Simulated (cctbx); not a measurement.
# Structure factors of Cu₂S: free atoms against the crystal

Cu₂S, cubic, space group Fm3̄m (No. 225), with a = 5.600 Å. Static structure factors of the conventional cell, from a density by PBE in GPAW (a 450 eV cutoff and 6 × 6 × 6 k-points), are set against those of free spherical atoms at the same places. The cell and the atoms were relaxed with PBE first. The right panel gives the relative changes of the structure factors for X-rays and for electrons, without the weakest reflections.

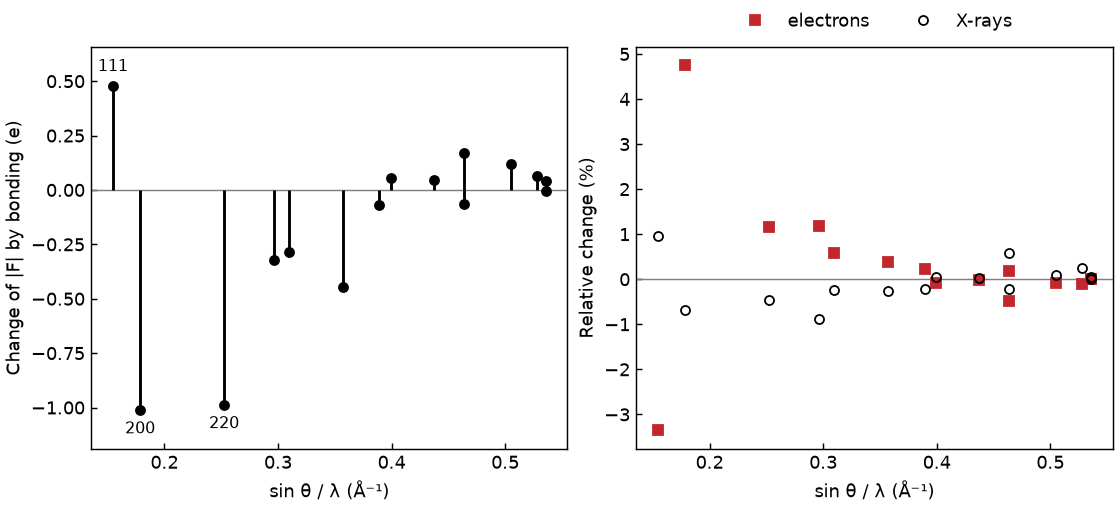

Among the reflections shown the largest change is on 200: |F| goes from 146.68 to 145.67 e, a change of −0.7 %. Electrons feel the nuclei and the electrons together, and at low angles the two nearly cancel, so the same change of density weighs more: for electrons the structure factor of 200 changes by 4.7 %, for X-rays by −0.7 %.

Whether Cu₂S takes this structure at room conditions isn't tested here.

Values given without a source come from calculations.

Wall times in the study that this comes from, which may hold more runs than are used here (Cu2S), on shared hosts:

| program | run | level | atoms | k-mesh | cutoff | hardware | wall time |
| --- | --- | --- | --- | --- | --- | --- | --- |
| GPAW | SCF and density | PBE | 3 | 6×6×6 | 450 eV | 4 MPI ranks of Arm Neoverse V2 | 4.6 s |
| cctbx | structure factors | – | – | – | – | 1 thread of Arm Neoverse V2 | 0.24 s |

Each time is that of one step. Some steps read the files of earlier runs, which need not all be listed here.
